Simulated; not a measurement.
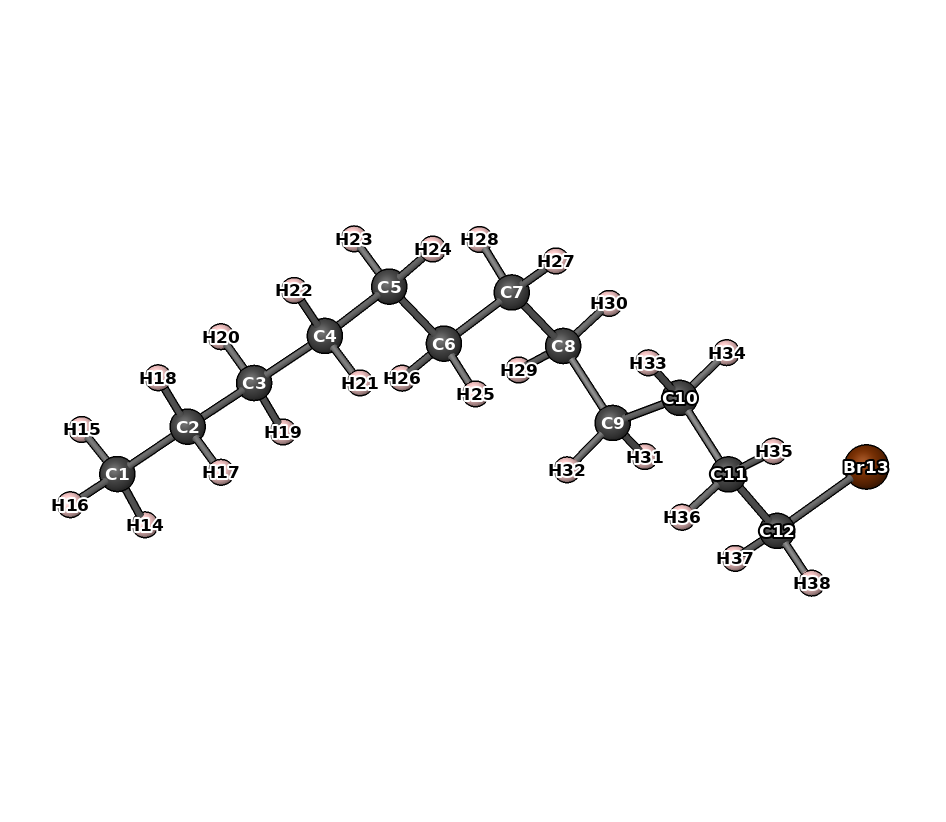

The questions are on Mulliken charges. The geometry was computed by an optimisation with PBE0-D4/def2-TZVP. No frequency run is at hand to confirm it as a minimum. Method: RKS ωB97M-V/def2-TZVPP.

Which atom carries the highest charge (most positive or least negative)?

Answer. H38 (0.17 e).

And the lowest?

Answer. C1 (−0.32 e).

List the Mulliken charges.

| atom | value (e) |
| --- | --- |
| C1 | −0.32 |
| C2 | −0.15 |
| C3 | −0.15 |
| C4 | −0.19 |
| C5 | −0.20 |
| C6 | −0.16 |
| C7 | −0.23 |
| C8 | −0.21 |
| C9 | −0.21 |
| C10 | −0.19 |
| C11 | −0.20 |
| C12 | −0.26 |
| Br13 | −0.12 |
| H14 | 0.09 |
| H15 | 0.10 |
| H16 | 0.10 |
| H17 | 0.08 |
| H18 | 0.08 |
| H19 | 0.09 |
| H20 | 0.09 |
| H21 | 0.09 |
| H22 | 0.10 |
| H23 | 0.09 |
| H24 | 0.10 |
| H25 | 0.09 |
| H26 | 0.10 |
| H27 | 0.10 |
| H28 | 0.10 |
| H29 | 0.10 |
| H30 | 0.11 |
| H31 | 0.11 |
| H32 | 0.11 |
| H33 | 0.10 |
| H34 | 0.12 |
| H35 | 0.12 |
| H36 | 0.10 |
| H37 | 0.16 |
| H38 | 0.17 |

Mulliken values depend strongly on the basis set and can even reverse the polarity of a bond.

Timing: the wB97M-V/def2-TZVPP single point behind this (38 atoms in its input) took 8 s of wall time on one NVIDIA H100 GPU, with 11 threads of AMD EPYC 7R13. The command was `dft run in.yaml --threads 11 --pin off --events-out ev --progress --plain --max-ram 174080MiB --backend cuda --devices 0, --max-vram 75GiB`. The host was shared, and the program was a development build.
